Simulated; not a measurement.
## ZrHSe₂: geometry relaxation (part 1 of 2)

ZrHSe₂ (slab, 4 atoms in the cell), computed with DFT PBE+D3(BJ), scalar-relativistic, plane waves, PAW, PAW set soft_1, spin-polarised.

The input holds or restrains some coordinates. Forces given for the steps count only the free coordinates. Figures and captions count atoms from 1; the log counts them from 0 in places.

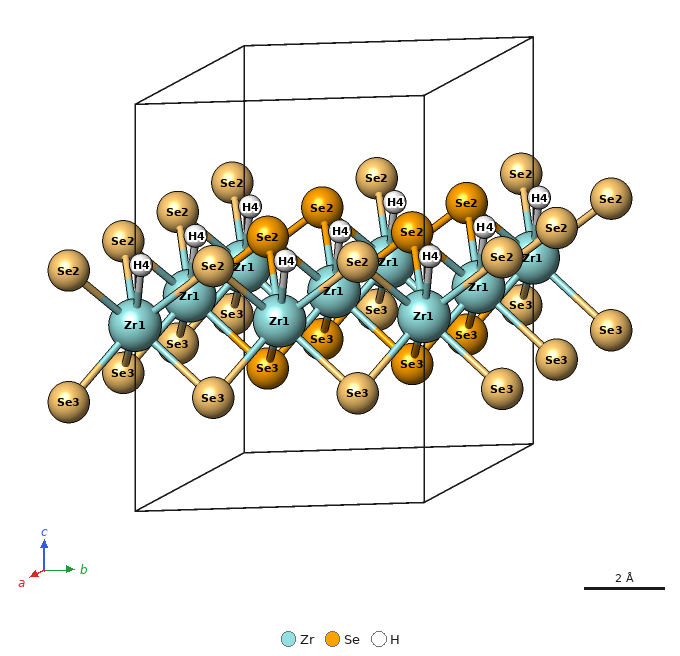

**Figure 1.** The input geometry (ball-and-stick view of the 2 × 2 repeat of the cell, with the vacuum cut short, seen slightly off an axis; neighbours outside the cell are drawn fainter; atoms are numbered from 1 in the order of the input). An atom can appear more than once, as a periodic image.

### Results in brief

```json
{"quantity": "outcome", "value": "converged under the restraints of the input"}
{"quantity": "electrons treated", "value": "45"}
{"quantity": "free energy", "value": "−15141.4766 eV"}
{"quantity": "work function, top face", "value": "4.93 eV"}
{"quantity": "work function, bottom face", "value": "5.70 eV"}
{"quantity": "Fermi energy", "value": "−0.297 eV"}
{"quantity": "gap on the k-point mesh", "value": "none (metallic)"}
{"quantity": "net moment of the cell", "value": "0.43 μB"}
{"quantity": "integrated absolute moment", "value": "0.45 μB"}
{"quantity": "final volume", "value": "219.61 Å³"}
{"quantity": "work function (upper face)", "value": "4.93 eV"}
{"quantity": "largest force (length of the vector) at the end, held atoms and coordinates included", "value": "1.623 eV/Å"}
{"quantity": "hardware", "value": "1 thread of Intel Xeon (Granite Rapids), 32 GiB of memory available, shared host"}
{"quantity": "wall time", "value": "74 s"}
{"quantity": "peak memory", "value": "0.64 GiB"}
```

### Input file
```yaml
crystal:
  lattice:
    - [3.6643111486, 0.0, 0.0]
    - [-1.8321555743, 3.1733865421, 0.0]
    - [0.0, 0.0, 18.8858893455]
  atoms:
    - { symbol: Zr, position: [0.0, 0.0, 0.3014390569] }
    - { symbol: Se, position: [0.3333333333, 0.6666666667, 0.3910797744] }
    - { symbol: Se, position: [0.3333333333, 0.6666666667, 0.2117983393] }
    - { symbol: H, position: [0.3333333333, 1.1666666667, 0.3954683739], spin: 1.0 }
basis:
  ecutwfc: 420
kpoints:
  mp_grid: { grid: [9, 9, 1] }
hamiltonian:
  xc: pbe
  pseudopotentials: { kind: paw, paw: { folder: soft_1 } }
  dispersion: d3bj
scf:
  occupations: { method: gaussian, width: 0.05 }
output:
  forces: true
  eigenvalues: true
  populations: true
magnetization:
  spin_polarized: true
relax:
  adjacent_minimum: "off"
  f_tol: 0.025
  max_steps: 16
  constraints: [{ sites: [0, 1, 2] }, { sites: [3], fix: xy }]
efield:
  axis: 3
  dipole_correction: true
  ramp_width: 0.04
```

Command:
```bash
dft run input.yaml --threads 1 --pin off --max-ram 3072MiB --backend cpu --events-out ev --progress --plain --runs-dir out
```

### Output
```
Engine: dft, x86_64-unknown-linux-gnu
Pseudopotentials: kind: paw
Pseudopotential: Zr, paw, valence charge 12, recommended cutoff 420 eV (normal), [file]
Pseudopotential: Se, paw, valence charge 16, recommended cutoff 420 eV (normal), [file]
Pseudopotential: H, paw, valence charge 1, recommended cutoff 420 eV (normal), [file]
Functional definition: PBE
  parameter kappa = 0.804
  parameter beta = 0.06672455060314922
  exchange = pbe_x(kappa = kappa, mu = beta*pi^2/3)
  correlation = pbe_c(beta = beta)
Crystal: 4 atoms, lattice volume = 219.610 Å³
Basis set: ecut = 420 eV, 4263 PW (Γ), exchange–correlation on 50×50×256 points (8 copies of the dense FFT grid, shifted against one another)
Bands: 28, of which v1, the nominal top of the filled ones, is band 23 counted from 1 (22 counted from 0)
Symmetry: 2 space group operations
k-points: 25 of 81 (time reversal used)
Non-local potential: Zr, projectors of the file, l = 0: 3, l = 1: 2, l = 2: 2, l = 3: 1
Non-local potential: Se, projectors of the file, l = 0: 2, l = 1: 2, l = 2: 3, l = 3: 1
Non-local potential: H, projectors of the file, l = 0: 2, l = 1: 1
PAW form: soft (Blöchl's): semilocal exchange-correlation on the pseudo side does not see the compensation charge
PAW one-centre angular grid: Zr, 590 points (default); XC on 64 Gauss nodes
PAW one-centre angular grid: Se, 590 points (default); XC on 64 Gauss nodes
PAW one-centre angular grid: H, 110 points (default); XC on 64 Gauss nodes
Initial density: superposition of atomic densities (neutral atoms: chi_scale 0, normalization atom)
Starting moments: Σ|m| = 1 μB on 1 of 4 sites
Initial wavefunctions: pseudopotential atomic-orbital guess
Functional: x = pbe(κ = 0.804, μ = 0.2195149727645171), c = pbe(β = 0.06672455060314922)
SCF iter   1: F=—  HF=-15141.215256 eV  |F-HF|=—  |Δ(HF+E_count)|=         —  Δρ=1.39e-2 (↑1.20e-2 ↓1.39e-2)  dr2=1.64e0  dr2_m=1.62e-1  M=0.369 μB ∫|m|=0.439 μB  β_m=0.30  ethr=3.10e-3  p=0.000 e·Å  D=7.74e-7 V/Å  ΔV_dip=-0.00 eV  dr2_dipole=1.43e-1  V_vac-E_F(+/−)=6.55/6.55 eV  ⟨swp⟩=8.8  Hψ=6909  notcnv=0
efield: sawtooth ramp at fractional position 0.7836 (placed from the atoms, in the widest stretch of the axis that holds none; the zero of the levels goes with the place), width 0.0400; the density the first Hamiltonian is built on has a dipole p = 0.000 e·Å; the dipole correction subtracts the counter field D = 7.74e-7 V/Å, which shifts the + side's vacuum level by -0.00 eV against the − side's; the planar-averaged density in the ramp window peaks in size at 1.4e-6 e/Å³
preconditioner: auto → LDOS  [metal: Δε(μ)=0.022 eV  Ē_g=8.736 eV  σ=0.050 eV  W_gap=0.24  n_scr=42 (ndim 8)  ℏωp=10.3 eV  f_vac=0.630  D(μ)=2.88/eV (n_scr^D=8)]
spin=Collinear: LDOS preconditioning applied to the charge; magnetization (m = ρ↑ − ρ↓) channel mixes plain (no charge-response kernel on spin).
SCF iter   2: F=—  HF=-15141.226871 eV  |F-HF|=—  |Δ(HF+E_count)|=   1.16e-2  Δρ=1.24e-2 (↑8.59e-3 ↓1.24e-2)  dr2=6.46e-1  dr2_m=1.28e-1  M=0.292 μB ∫|m|=0.345 μB  β_m=0.30  ethr=3.10e-3  p=0.025 e·Å  D=2.08e-2 V/Å  ΔV_dip=-0.39 eV  dr2_dipole=3.84e-2  V_vac-E_F(+/−)=5.74/6.14 eV  ⟨swp⟩=2.3  Hψ=2201  notcnv=0  defer=50  κ⁻¹=1.0e0(r=1)
SCF iter   3: F=—  HF=-15141.277846 eV  |F-HF|=—  |Δ(HF+E_count)|=   5.10e-2  Δρ=9.93e-3 (↑5.77e-3 ↓9.93e-3)  dr2=2.50e-1  dr2_m=9.06e-2  M=0.243 μB ∫|m|=0.287 μB  β_m=0.30  ethr=1.43e-3  p=0.047 e·Å  D=3.85e-2 V/Å  ΔV_dip=-0.73 eV  dr2_dipole=2.60e-3  V_vac-E_F(+/−)=5.03/5.76 eV  ⟨swp⟩=2.2  Hψ=1910  notcnv=0  defer=50  κ⁻¹=2.3e-2(r=2)
SCF iter   4: F=—  HF=-15141.337587 eV  |F-HF|=—  |Δ(HF+E_count)|=   5.97e-2  Δρ=6.64e-3 (↑4.60e-3 ↓6.64e-3)  dr2=3.48e-2  dr2_m=5.97e-2  M=0.244 μB ∫|m|=0.273 μB  β_m=0.30  ethr=5.57e-4  p=0.054 e·Å  D=4.48e-2 V/Å  ΔV_dip=-0.85 eV  dr2_dipole=7.12e-4  V_vac-E_F(+/−)=4.78/5.63 eV  ⟨swp⟩=2.0  Hψ=2000  notcnv=0  defer=50  κ⁻¹=2.9e-3(r=3)
SCF iter   5: F=—  HF=-15141.385378 eV  |F-HF|=—  |Δ(HF+E_count)|=   4.78e-2  Δρ=5.22e-3 (↑3.69e-3 ↓5.22e-3)  dr2=2.13e-2  dr2_m=3.74e-2  M=0.246 μB ∫|m|=0.267 μB  β_m=0.30  ethr=7.74e-5  p=0.054 e·Å  D=4.44e-2 V/Å  ΔV_dip=-0.84 eV  dr2_dipole=1.05e-3  V_vac-E_F(+/−)=4.81/5.65 eV  ⟨swp⟩=2.0  Hψ=1954  notcnv=0  defer=50  κ⁻¹=9.2e-4(r=4)
SCF iter   6: F=—  HF=-15141.414681 eV  |F-HF|=—  |Δ(HF+E_count)|=   2.93e-2  Δρ=3.50e-3 (↑3.45e-3 ↓3.50e-3)  dr2=1.60e-3  dr2_m=2.39e-2  M=0.250 μB ∫|m|=0.265 μB  β_m=0.30  ethr=4.73e-5  p=0.050 e·Å  D=4.10e-2 V/Å  ΔV_dip=-0.77 eV  dr2_dipole=6.01e-5  V_vac-E_F(+/−)=4.91/5.69 eV  ⟨swp⟩=2.0  Hψ=1975  notcnv=0  defer=50  κ⁻¹=4.5e-5(r=5)
SCF iter   7: F=—  HF=-15141.431650 eV  |F-HF|=—  |Δ(HF+E_count)|=   1.70e-2  Δρ=2.76e-3 (↑2.76e-3 ↓2.75e-3)  dr2=5.94e-4  dr2_m=1.52e-2  M=0.256 μB ∫|m|=0.268 μB  β_m=0.30  ethr=3.56e-6  p=0.050 e·Å  D=4.14e-2 V/Å  ΔV_dip=-0.78 eV  dr2_dipole=5.74e-5  V_vac-E_F(+/−)=4.89/5.67 eV  ⟨swp⟩=2.6  Hψ=1956  notcnv=0  defer=50  κ⁻¹=3.4e-5(r=6)
SCF iter   8: F=—  HF=-15141.442303 eV  |F-HF|=—  |Δ(HF+E_count)|=   1.07e-2  Δρ=2.22e-3 (↑2.18e-3 ↓2.22e-3)  dr2=5.04e-5  dr2_m=9.72e-3  M=0.264 μB ∫|m|=0.273 μB  β_m=1.20  ethr=1.32e-6  p=0.050 e·Å  D=4.10e-2 V/Å  ΔV_dip=-0.78 eV  dr2_dipole=1.49e-6  V_vac-E_F(+/−)=4.90/5.67 eV  ⟨swp⟩=2.8  Hψ=1899  notcnv=0  defer=50
Mixer restart at iter 8: flushing history
spin-set hold released at iteration 8 (site moments contracting): the magnetisation degrees of freedom join the quasi-Newton model from the next iteration; the mixer history was flushed
SCF iter   9: F=—  HF=-15141.459432 eV  |F-HF|=—  |Δ(HF+E_count)|=   1.71e-2  Δρ=6.95e-4 (↑6.95e-4 ↓5.72e-4)  dr2=2.81e-4  dr2_m=7.84e-4  M=0.303 μB ∫|m|=0.307 μB  β_m=0.34  ethr=3.47e-8  p=0.050 e·Å  D=4.11e-2 V/Å  ΔV_dip=-0.78 eV  dr2_dipole=7.50e-7  V_vac-E_F(+/−)=4.89/5.67 eV  ⟨swp⟩=17.0  Hψ=9225  notcnv=0
density mixer auto → msr1: a metal under ldos (density of states about μ 0.72 of a free-electron gas's, 42 screened modes)
SCF iter  10: F=—  HF=-15141.461839 eV  |F-HF|=—  |Δ(HF+E_count)|=   2.41e-3  Δρ=5.47e-4 (↑5.47e-4 ↓4.64e-4)  dr2=1.53e-4  dr2_m=4.98e-4  M=0.335 μB ∫|m|=0.341 μB  β_m=0.67  ethr=1.12e-7  p=0.050 e·Å  D=4.11e-2 V/Å  ΔV_dip=-0.78 eV  dr2_dipole=1.65e-6  V_vac-E_F(+/−)=4.89/5.66 eV  ⟨swp⟩=3.0  Hψ=3041  notcnv=0
SCF iter  11: F=—  HF=-15141.465854 eV  |F-HF|=—  |Δ(HF+E_count)|=   4.01e-3  Δρ=4.27e-4 (↑4.02e-4 ↓4.27e-4)  dr2=1.57e-5  dr2_m=3.42e-4  M=0.411 μB ∫|m|=0.423 μB  β_m=0.84  ethr=1.12e-7  p=0.049 e·Å  D=4.08e-2 V/Å  ΔV_dip=-0.77 eV  dr2_dipole=2.10e-7  V_vac-E_F(+/−)=4.89/5.66 eV  ⟨swp⟩=3.1  Hψ=2831  notcnv=0
SCF iter  12: F=—  HF=-15141.467595 eV  |F-HF|=—  |Δ(HF+E_count)|=   1.74e-3  Δρ=1.87e-4 (↑1.87e-4 ↓1.81e-4)  dr2=4.05e-5  dr2_m=6.26e-5  M=0.432 μB ∫|m|=0.462 μB  β_m=0.74  ethr=3.47e-8  p=0.050 e·Å  D=4.11e-2 V/Å  ΔV_dip=-0.78 eV  dr2_dipole=2.14e-6  V_vac-E_F(+/−)=4.91/5.68 eV  ⟨swp⟩=12.5  Hψ=8564  notcnv=0
SCF iter  13: F=—  HF=-15141.467662 eV  |F-HF|=—  |Δ(HF+E_count)|=   6.70e-5  Δρ=6.30e-5 (↑6.30e-5 ↓5.74e-5)  dr2=6.52e-6  dr2_m=6.69e-6  M=0.432 μB ∫|m|=0.460 μB  β_m=0.87  ethr=3.47e-8  p=0.050 e·Å  D=4.10e-2 V/Å  ΔV_dip=-0.77 eV  dr2_dipole=9.12e-7  V_vac-E_F(+/−)=4.91/5.68 eV  ⟨swp⟩=6.4  Hψ=6802  notcnv=0
SCF iter  14: F=—  HF=-15141.467670 eV  |F-HF|=—  |Δ(HF+E_count)|=   7.77e-6  Δρ=1.68e-5 (↑1.46e-5 ↓1.68e-5)  dr2=2.57e-6  dr2_m=3.17e-7  M=0.432 μB ∫|m|=0.460 μB  β_m=0.79  ethr=1.45e-8  p=0.050 e·Å  D=4.11e-2 V/Å  ΔV_dip=-0.78 eV  dr2_dipole=3.07e-9  V_vac-E_F(+/−)=4.90/5.68 eV  ⟨swp⟩=6.3  Hψ=5433  notcnv=0
SCF iter  15: F=—  HF=-15141.467670 eV  |F-HF|=—  |Δ(HF+E_count)|=   5.19e-7  Δρ=4.72e-6 (↑4.72e-6 ↓4.46e-6)  dr2=9.19e-8  dr2_m=3.24e-8  M=0.432 μB ∫|m|=0.461 μB  β_m=0.74  ethr=5.72e-9  p=0.050 e·Å  D=4.11e-2 V/Å  ΔV_dip=-0.78 eV  dr2_dipole=5.11e-9  V_vac-E_F(+/−)=4.90/5.68 eV  ⟨swp⟩=5.8  Hψ=4887  notcnv=0
SCF iter  16: F=—  HF=-15141.467670 eV  |F-HF|=—  |Δ(HF+E_count)|=   5.53e-8  Δρ=3.13e-6 (↑2.71e-6 ↓3.13e-6)  dr2=1.07e-8  dr2_m=1.56e-8  M=0.432 μB ∫|m|=0.461 μB  β_m=0.78  ethr=2.04e-10  p=0.050 e·Å  D=4.11e-2 V/Å  ΔV_dip=-0.78 eV  dr2_dipole=6.10e-11  V_vac-E_F(+/−)=4.90/5.68 eV  ⟨swp⟩=4.2  Hψ=4050  notcnv=0
SCF iter  17: F=-15141.467670 eV  HF=-15141.467670 eV  |F-HF|=2.46e-9  |Δ(HF+E_count)|=   8.33e-8  Δρ=4.41e-7 (↑3.38e-7 ↓4.41e-7)  dr2=5.05e-10  dr2_m=2.26e-10  M=0.432 μB ∫|m|=0.461 μB  ethr=2.39e-11  p=0.050 e·Å  D=4.11e-2 V/Å  ΔV_dip=-0.78 eV  dr2_dipole=5.18e-11  V_vac-E_F(+/−)=4.90/5.68 eV  ⟨swp⟩=2.8  Hψ=3132  notcnv=0
SCF 1 converged in 17 iterations: F = -15141.467670 eV  dr2 = 5.05e-10
  greatest PAW one-centre occupation: 1.000 electrons in one spin orbital (limit 2), on the Se atom at site 1 (counted from 0), in its partial waves of l = 2
relax step   1: F+E_penalty+E_count = -15141.46767045 eV  Δ(F+E_penalty+E_count) = +0.000e0 eV  max|allowed force component| = 2.478e-1 eV/Å  Δτ_max = 0.0000 Å  (17 SCF iters, dr2 threshold 1.56e-5 eV, accepted)
Initial density: handed on by an earlier stage of this run
Starting moments: Σ|m| = 1 μB on 1 of 4 sites; this step starts from the density that it was given
Initial wavefunctions: those handed on with the density
iter 1 solved again at ethr=3.32e-5 eV; its pass at ethr=3.10e-3 eV (dr2=1.50e-2 eV) is discarded
SCF iter   1: F=—  HF=-15141.408935 eV  |F-HF|=—  |Δ(HF+E_count)|=         —  Δρ=4.47e-3 (↑2.29e-3 ↓4.47e-3)  dr2=1.56e-2  dr2_m=2.15e-2  M=0.432 μB ∫|m|=0.494 μB  β_m=1.20  ethr=3.32e-5  p=0.050 e·Å  D=4.11e-2 V/Å  ΔV_dip=-0.78 eV  dr2_dipole=1.29e-6  V_vac-E_F(+/−)=4.96/5.74 eV  ⟨swp⟩=2.0  Hψ=4898  notcnv=0  defer=51
efield: sawtooth ramp at fractional position 0.7836 (handed on by an earlier solve), width 0.0400; the density the first Hamiltonian is built on has a dipole p = 0.050 e·Å; the dipole correction subtracts the counter field D = 4.11e-2 V/Å, which shifts the + side's vacuum level by -0.78 eV against the − side's; the planar-averaged density in the ramp window peaks in size at 2.3e-6 e/Å³
preconditioner: auto → Resta (q_TF=auto, 2.095 Å⁻¹)  ε∞=2.5  [insulator: Δε(μ)=0.062 eV  Ē_g=8.484 eV  σ=0.050 eV  W_gap=0.51  n_scr=42 (ndim 8)  ℏωp=10.3 eV  f_vac=0.644  D(μ)=1.35/eV (n_scr^D=6)  ε∞_Penn≈2.5  vacuum switching on, ρ_ref=5.2e-3 e/Å³]
spin=Collinear: Resta preconditioning applied to the charge; magnetization (m = ρ↑ − ρ↓) channel mixes plain (no charge-response kernel on spin).
SCF iter   2: F=—  HF=-15141.472307 eV  |F-HF|=—  |Δ(HF+E_count)|=   6.34e-2  Δρ=1.08e-3 (↑9.93e-4 ↓1.08e-3)  dr2=6.37e-3  dr2_m=1.58e-4  M=0.431 μB ∫|m|=0.454 μB  β_m=0.31  ethr=3.32e-5  p=0.050 e·Å  D=4.12e-2 V/Å  ΔV_dip=-0.78 eV  dr2_dipole=2.39e-7  V_vac-E_F(+/−)=4.93/5.71 eV  ⟨swp⟩=2.6  Hψ=2123  notcnv=0  defer=51
preconditioner: auto → LDOS  [metal: Δε(μ)=0.027 eV  Ē_g=8.500 eV  σ=0.050 eV  W_gap=0.28  n_scr=42 (ndim 8)  ℏωp=10.3 eV  f_vac=0.644  D(μ)=1.35/eV (n_scr^D=6)]
spin=Collinear: LDOS preconditioning applied to the charge; magnetization (m = ρ↑ − ρ↓) channel mixes plain (no charge-response kernel on spin).
density mixer auto → msr1: a metal under ldos (density of states about μ 0.68 of a free-electron gas's, 42 screened modes)
SCF iter   3: F=—  HF=-15141.471509 eV  |F-HF|=—  |Δ(HF+E_count)|=   7.98e-4  Δρ=7.89e-4 (↑7.89e-4 ↓6.34e-4)  dr2=2.74e-3  dr2_m=1.50e-4  M=0.432 μB ∫|m|=0.452 μB  β_m=0.60  ethr=1.41e-5  p=0.050 e·Å  D=4.16e-2 V/Å  ΔV_dip=-0.79 eV  dr2_dipole=1.84e-5  V_vac-E_F(+/−)=4.93/5.71 eV  ⟨swp⟩=1.5  Hψ=1439  notcnv=0  defer=51
SCF iter   4: F=—  HF=-15141.471577 eV  |F-HF|=—  |Δ(HF+E_count)|=   6.85e-5  Δρ=1.26e-4 (↑1.18e-4 ↓1.26e-4)  dr2=9.08e-5  dr2_m=3.69e-6  M=0.432 μB ∫|m|=0.452 μB  β_m=0.63  ethr=6.08e-6  p=0.049 e·Å  D=4.01e-2 V/Å  ΔV_dip=-0.76 eV  dr2_dipole=9.56e-7  V_vac-E_F(+/−)=4.95/5.71 eV  ⟨swp⟩=2.0  Hψ=1659  notcnv=0  defer=51
SCF iter   5: F=—  HF=-15141.471594 eV  |F-HF|=—  |Δ(HF+E_count)|=   1.72e-5  Δρ=4.05e-5 (↑3.59e-5 ↓4.05e-5)  dr2=1.06e-5  dr2_m=4.12e-7  M=0.432 μB ∫|m|=0.451 μB  β_m=0.73  ethr=2.02e-7  p=0.049 e·Å  D=4.06e-2 V/Å  ΔV_dip=-0.77 eV  dr2_dipole=1.24e-6  V_vac-E_F(+/−)=4.94/5.71 eV  ⟨swp⟩=2.0  Hψ=1836  notcnv=0  defer=51
iter 6 did not close the SCF: its close was put off for a magnetic moment that had not settled (scf_convergence_deferred on its scf_iter line)
SCF iter   6: F=-15141.471604 eV  HF=-15141.471604 eV  |F-HF|=1.32e-7  |Δ(HF+E_count)|=   9.26e-6  Δρ=1.01e-5 (↑8.26e-6 ↓1.01e-5)  dr2=9.56e-7  dr2_m=3.75e-8  M=0.432 μB ∫|m|=0.451 μB  β_m=0.67  ethr=8.53e-9  p=0.049 e·Å  D=4.04e-2 V/Å  ΔV_dip=-0.76 eV  dr2_dipole=6.29e-8  V_vac-E_F(+/−)=4.95/5.71 eV  ⟨swp⟩=13.1  Hψ=6598  notcnv=0
iter 7 did not close the SCF: its close was put off for a magnetic moment that had not settled (scf_convergence_deferred on its scf_iter line)
SCF iter   7: F=-15141.471604 eV  HF=-15141.471604 eV  |F-HF|=2.15e-7  |Δ(HF+E_count)|=   4.49e-7  Δρ=3.93e-6 (↑2.63e-6 ↓3.93e-6)  dr2=6.45e-8  dr2_m=9.86e-9  M=0.432 μB ∫|m|=0.451 μB  β_m=0.72  ethr=2.12e-9  p=0.049 e·Å  D=4.04e-2 V/Å  ΔV_dip=-0.76 eV  dr2_dipole=6.58e-10  V_vac-E_F(+/−)=4.94/5.71 eV  ⟨swp⟩=3.9  Hψ=4995  notcnv=0
iter 8 did not close the SCF: its close was put off for a magnetic moment that had not settled (scf_convergence_deferred on its scf_iter line)
SCF iter   8: F=-15141.471604 eV  HF=-15141.471604 eV  |F-HF|=3.93e-8  |Δ(HF+E_count)|=   2.30e-7  Δρ=1.55e-6 (↑1.55e-6 ↓1.40e-6)  dr2=5.64e-9  dr2_m=3.31e-9  M=0.432 μB ∫|m|=0.451 μB  β_m=0.76  ethr=1.43e-10  p=0.049 e·Å  D=4.04e-2 V/Å  ΔV_dip=-0.76 eV  dr2_dipole=5.37e-10  V_vac-E_F(+/−)=4.94/5.71 eV  ⟨swp⟩=2.1  Hψ=3756  notcnv=0
SCF iter   9: F=-15141.471604 eV  HF=-15141.471604 eV  |F-HF|=3.63e-9  |Δ(HF+E_count)|=   4.49e-8  Δρ=7.51e-7 (↑7.51e-7 ↓5.81e-7)  dr2=4.39e-10  dr2_m=8.27e-10  M=0.432 μB ∫|m|=0.451 μB  ethr=1.25e-11  p=0.049 e·Å  D=4.04e-2 V/Å  ΔV_dip=-0.76 eV  dr2_dipole=4.81e-12  V_vac-E_F(+/−)=4.94/5.71 eV  ⟨swp⟩=1.9  Hψ=3913  notcnv=0
SCF 2 converged in 9 iterations: F = -15141.471604 eV  dr2 = 4.39e-10
```
